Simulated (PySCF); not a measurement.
# B2H3NSi (SMILES B[N+]1=[Si]=[BH-]1): what the fields show

Input file:

```
from pyscf import gto, dft

mol = gto.M(
    atom='start.xyz',
    max_memory=3720,
    basis='def2-tzvpd',
    verbose=3,
    spin=0,
)

mf = dft.RKS(mol)
mf.xc = 'pbe0'
mf = mf.density_fit(auxbasis='def2-universal-jkfit')
mf.grids.level = 3
mf.max_cycle = 100
mf.conv_tol = 1e-09
mf.kernel()
if not mf.converged:
    mf = mf.newton().run(mf.mo_coeff, mf.mo_occ)

etot = mf.e_tot
print('Final energy', etot)
grad = mf.nuc_grad_method().kernel()
dip = mf.dip_moment()
pop, q = mf.mulliken_pop()
```

Command:

```sh
OMP_NUM_THREADS=2 python job.py
```

Geometry: B3LYP-D3(BJ)/def2-SVP.

Theory: Gaussian-basis quantum chemistry of an isolated molecule with PySCF, energy and nuclear gradient, functional PBE0 (PySCF).

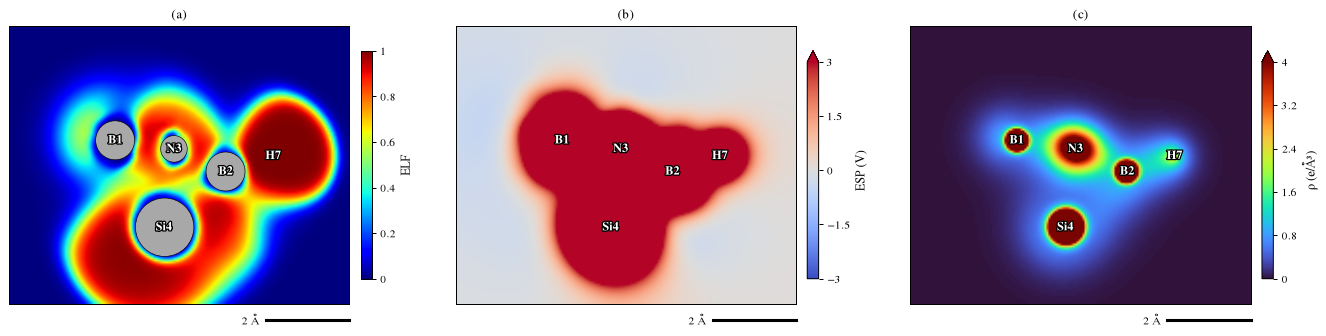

Figure 1. (a) electron localisation function; (b) electrostatic potential; (c) electron density on the plane of atoms B1, N3 and Si4. Grey discs cover the atomic cores in the ELF map.

> Describe what can be read from this map.

The plane passes through B, N, Si and H nuclei.
B–N (1.35 Å): ρ is about 2.1 e/Å³ halfway; the ELF peaks at about 0.85 between the atoms, as expected for a short, strongly polar bond.
Si–N (1.89 Å): ρ is about 0.74 e/Å³ halfway; the ELF peaks at about 0.75 in the valence shell of N, 0.6 Å from its nucleus, and is about 0.55 at the midpoint.
Si–B (1.98 Å): ρ at the midpoint is about 0.71 e/Å³; the ELF peaks at about 0.75 between the atoms.
B–H (1.19 Å): ρ is about 1.3 e/Å³ halfway; the ELF climbs to about 1 towards the hydrogen, as it does in any bond to H: an ordinary covalent bond to hydrogen.
B–N (1.42 Å): the density is about 1.8 e/Å³ at the midpoint; the ELF peaks at about 0.90 between the atoms: a short, strongly polar bond.
The ELF also peaks beside Si4, away from the bonds: lone-pair regions.
In this plane, outside the dense part of the molecule, the potential is most negative (−0.5 V) near H6, which lies off the plane.

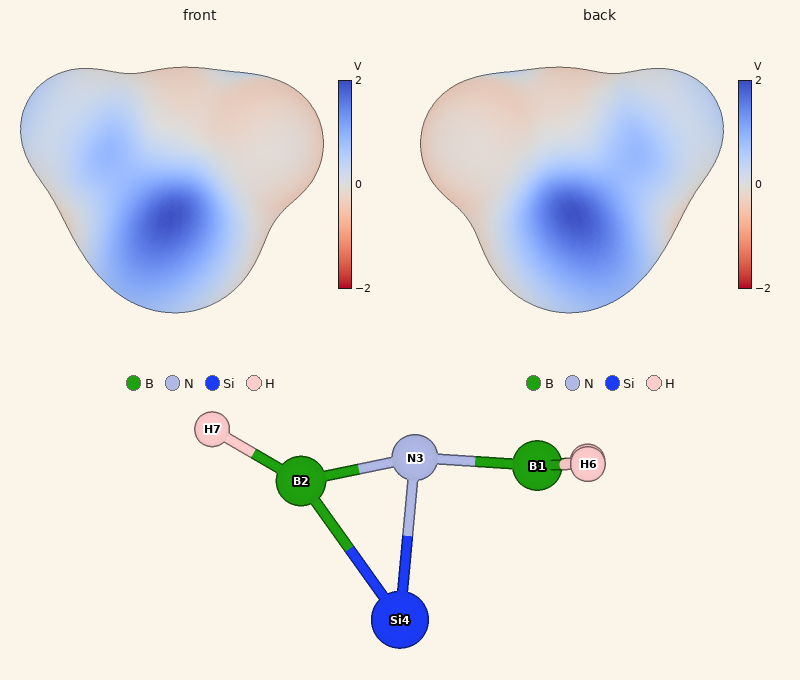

Figure 2. The molecular electrostatic potential painted on the density surface at 0.002 e/bohr³, seen from the front and from behind; red is negative and blue positive. The bare structure is drawn below in the same view.

> Describe the electrostatic potential map.

The most negative region (about −0.5 V) lies over H5 and H6, the most positive (about +1.9 V) over Si4.

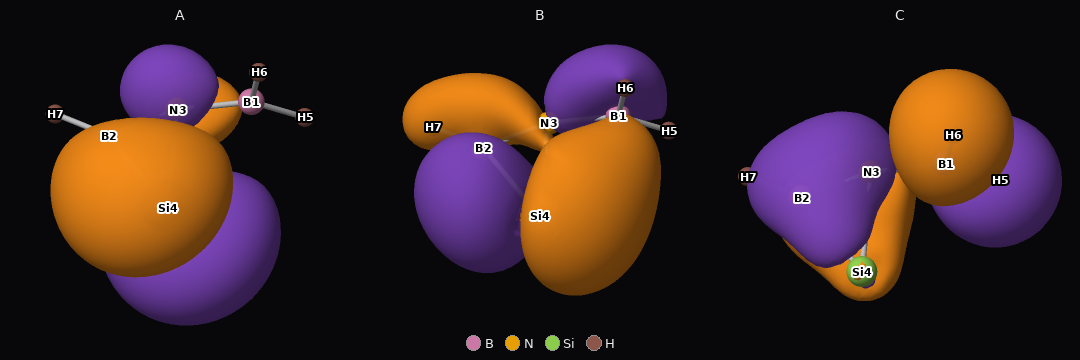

Figure 3. Three frontier orbitals at ±0.08 Å⁻³ᐟ² (orange and purple are the two phases), in no order.

> Which picture is the HOMO−1, the HOMO and the LUMO?

C is the HOMO−1 (−8.38 eV). Its weight (Hirshfeld) is mainly on B1 (about 25 %), N3 (about 20 %), H5 (about 20 %), H6 (about 20 %) and B2 (about 15 %). B is the HOMO (−6.98 eV). It lies mainly on Si4 (about 45 %), B2 (about 25 %), B1 (about 15 %) and N3 (about 10 %). A is the LUMO (−2.76 eV). Its weight (Hirshfeld) is mainly on Si4 (about 75 %) and N3 (about 15 %).

> What is the HOMO–LUMO gap?

4.22 eV between the orbital energies.

Cost: the PySCF run behind this (7 atoms in its input) took 18 s of wall time on 2 threads of Arm Neoverse V1. The host was shared with other jobs, which can slow a run.
